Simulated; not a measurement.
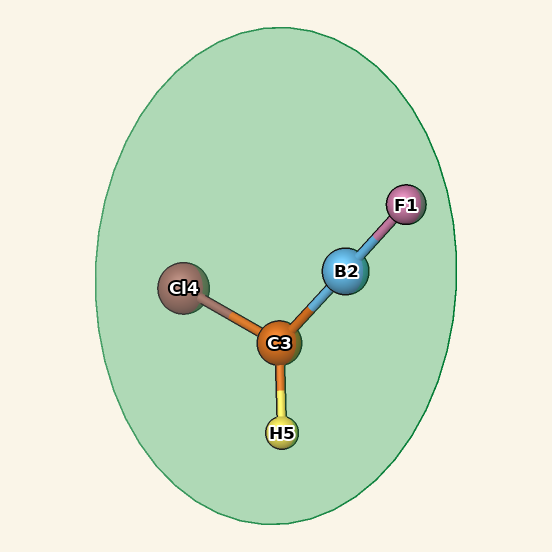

A disc through the centre of mass is drawn in. Depth is shown by fading: the farther an atom, the more it takes the colour of the background. Computed geometry: PBE-D4/def2-SVP optimisation. No frequency run is at hand to confirm it as a minimum.

Is the plane of the disc a mirror plane of the structure?

Answer. Yes. The reflection leaves F1, B2, C3, Cl4, H5 in place. The point group is Cs.

Timing: the run behind this (5 atoms in its input) took 53 s (wall time) on 2 threads of Arm Neoverse N1. The host was shared, so the time is rough. The program was a development build.
